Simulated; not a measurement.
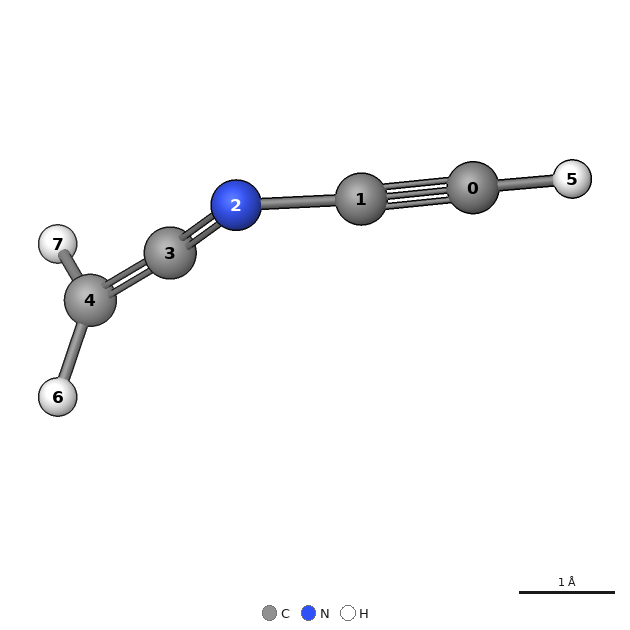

The structure as it stands in the input. Atoms are numbered from 0, in the order of the input.

The calculation was set up as follows.

```yaml
crystal:
  periodic: [false, false, false]
  atoms:
    - {symbol: C, position_ang: [0.468698, 1.254287, 2.249589]}
    - {symbol: C, position_ang: [0.191613, 0.422811, 1.427306]}
    - {symbol: N, position_ang: [-0.136097, -0.580881, 0.623930]}
    - {symbol: C, position_ang: [-0.195086, -0.630371, -0.594001]}
    - {symbol: C, position_ang: [-0.293117, -0.802619, -1.878603]}
    - {symbol: H, position_ang: [0.718731, 2.008733, 2.955717]}
    - {symbol: H, position_ang: [0.563993, -1.131050, -2.452427]}
    - {symbol: H, position_ang: [-1.226536, -0.598109, -2.387211]}
basis:
  gaussian: {orbitals: "6-31G*"}
magnetization: {spin_polarized: true, initial_magnetization: 0}
hamiltonian: {xc: {name: r2SCAN}}
correlation: {method: rpa}
md: {timestep: 2 fs, n_steps: 30, ensemble: nvt_nose_hoover, temperature: 1000, initial_velocities: maxwell_boltzmann, seed: 273}
```

It was started with:

```sh
dft run in.yaml --threads 2 --pin off --events-out ev --progress --plain --max-ram 4352MiB
```

Result:

```
Error: forces are implemented only for Hartree–Fock and Kohn–Sham states of molecules, for MP2, coupled cluster and FCI on these and for active spaces without a correction or with SC-NEVPT2: ask for no forces
```

The input was rejected before any iteration.

The run behind this (8 atoms in its input) lasted 0.05 s of wall time on 2 threads of Intel Xeon Platinum 8488C. The host was shared, and the program was a development build.
